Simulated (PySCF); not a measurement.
**C6H8ClFO2: density, localisation and related maps**

The calculation's input:

```
{"job": {"kind": "nmr", "xc": "PBE0", "basis": "pcSseg-1"}, "charge": 0, "multiplicity": 1}
C     -2.814334    -0.895088    -0.495762
C     -1.817088    -0.034102    -0.550818
C     -0.720717     0.037495     0.482207
F     -0.948160    -0.875767     1.482090
C      0.660338    -0.248017    -0.134672
O      1.639116     0.102511     0.806285
C      2.948665    -0.137076     0.352431
C     -0.682167     1.457702     1.043033
O     -0.517975     2.428928     0.379403
Cl    -0.926850     1.548393     2.754518
H     -3.580803    -0.913591    -1.249953
H     -2.897046    -1.612300     0.303176
H     -1.721977     0.700550    -1.336181
H      0.717281    -1.317513    -0.388251
H      0.770371     0.345050    -1.054651
H      3.161408     0.436184    -0.557627
H      3.612038     0.185272     1.151100
H      3.109143    -1.202314     0.148697
```

Run with:

```sh
OMP_NUM_THREADS=1 python probes_run.py task.json out
```

Geometry: GFN2-xTB.

Level of theory: PBE0/pcSseg-1, SCF density, gas phase, non-relativistic (PySCF).

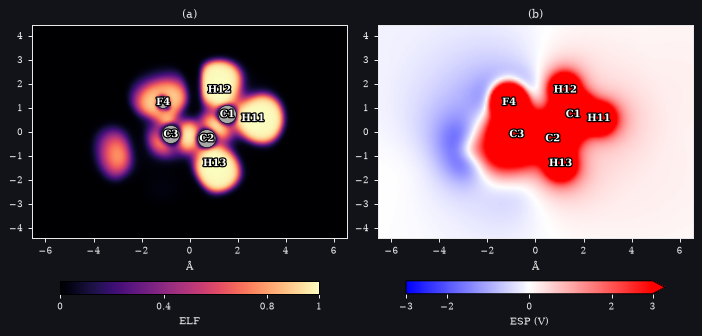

Figure 1. (a) ELF; (b) electrostatic potential on the plane of atoms C2, C3 and F4. Grey discs cover the atomic cores in the ELF map.

Q: What do the fields say about this system?

A:
- The plane passes through C, F and H nuclei.
- C–C (1.32 Å): the ELF peaks at about 0.90 between the atoms (a multiple bond).
- C–F (1.37 Å): the ELF peaks at about 0.85 between the atoms; a shared but strongly polarised pair.
- C–H (1.08 Å): the ELF climbs to about 1 towards the hydrogen, as it does in any bond to H: an ordinary covalent bond to hydrogen.
- C–C (1.51 Å): the ELF peaks at about 0.95 between the atoms, as expected for a shared electron pair.
- The ELF also peaks beside F4, away from the bonds: lone-pair regions.
- In this plane, outside the dense part of the molecule, the potential is most negative (−1.6 V) near O6, which lies off the plane.

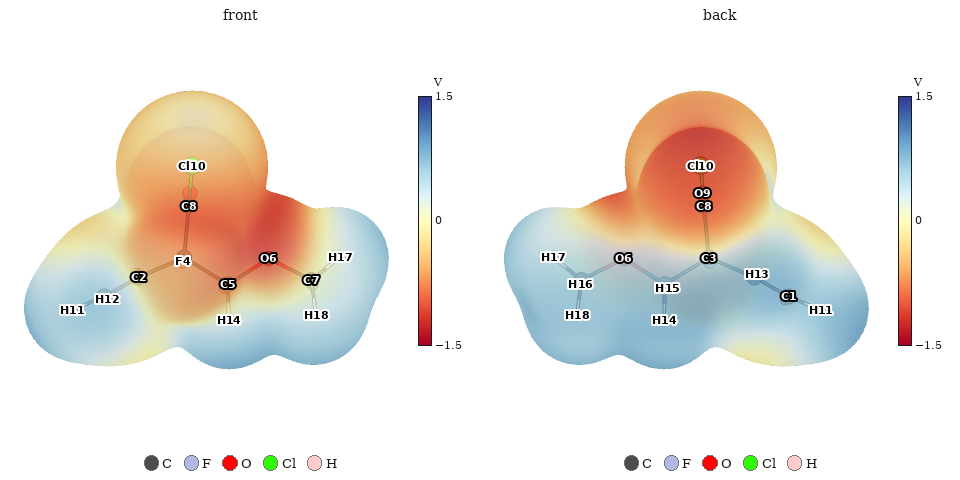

Figure 2. The electrostatic potential painted on the density surface at 0.001 e/bohr³, seen from the front and from behind; the colour scale runs from red (negative) to blue (positive).

Q: Where is the surface potential most negative and most positive?

A: The most negative region (about −1.2 V) lies over O6 and O9, the most positive (about +0.9 V) over H11, H13, H14 and H15.

Time and hardware: the PBE0/pcSseg-1 NMR shielding run behind this (18 atoms in its input) took 3.4 min on one thread (processor not recorded).
